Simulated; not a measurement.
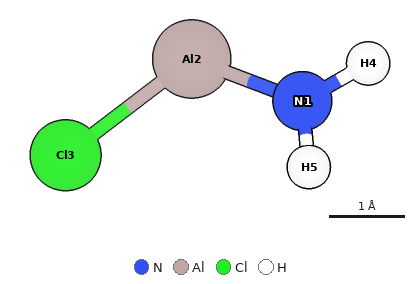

Figure 1. The structure as given in the input (ball-and-stick view, seen at a tilt; atoms are numbered from 1 in the order of the input). Sticks mark near contacts. Bond lengths as drawn: Al–Cl 2.13 Å, Al–N 1.77 Å and H–N 1.02 Å.

**Run report: AlNH₂Cl, single-point calculation**

AlNH₂Cl, multiplicity 2, computed with HF/def2-TZVP, UHF.

The geometry was optimised with r2SCAN/def2-SVP.

## Input file
```yaml
crystal:
  periodic: [false, false, false]
  atoms:
    - symbol: "N"
      position_ang: [-0.107303, 0.975356, -0.019226]
    - symbol: Al
      position_ang: [0.190081, -0.766163, 0.144807]
    - symbol: Cl
      position_ang: [-0.666129, -2.019984, -1.346778]
    - symbol: H
      position_ang: [0.234784, 1.693402, 0.612130]
    - symbol: H
      position_ang: [-0.651133, 1.398988, -0.768133]
basis:
  gaussian:
    orbitals: def2-TZVP
magnetization:
  spin_polarized: true
  initial_magnetization: 1
hamiltonian:
  xc: hf
```

Command:
```bash
dft run molecule.yaml --threads 1 --pin off --max-ram 3480MiB --events-out events.jsonl --progress --plain --runs-dir runs
```

## What the program printed
```
Functional definition: HF
  name "HF"
  exchange = exact_x
  correlation = 0
909 factors; their error is unknown
mean field evaluation 1: about -20599.4946 eV, gradient 2.7e1 eV
mean field evaluation 2: about -20601.9064 eV, gradient 1.7e1 eV
mean field evaluation 4: about -20603.1715 eV, gradient 9.2e-1 eV
mean field evaluation 8: about -20603.1896 eV, gradient 6.5e-2 eV
mean field -20603.42732173 eV, -757.1619885689 hartree, gradient 2.6e-5 eV, S^2 0.752843; 0 other end points of the search recorded, 0 dependent functions left out
reference -20603.42732173 eV, -757.1619885689 hartree; 20, 19 occupied and 97, 98 virtual orbitals, 909 factors
Total energy: -20603.42732173 eV, -757.1619885689 hartree
```

## Key numbers

- outcome: converged
- total energy: −757.161989 hartree
- basis functions: 117
- ⟨S²⟩: 0.753
- SCF solution under orbital rotations: stable
- hardware: 1 thread of Arm Neoverse V1, 112 GiB of memory available, shared host
- wall time: 2.2 s
- peak memory: 0.21 GiB
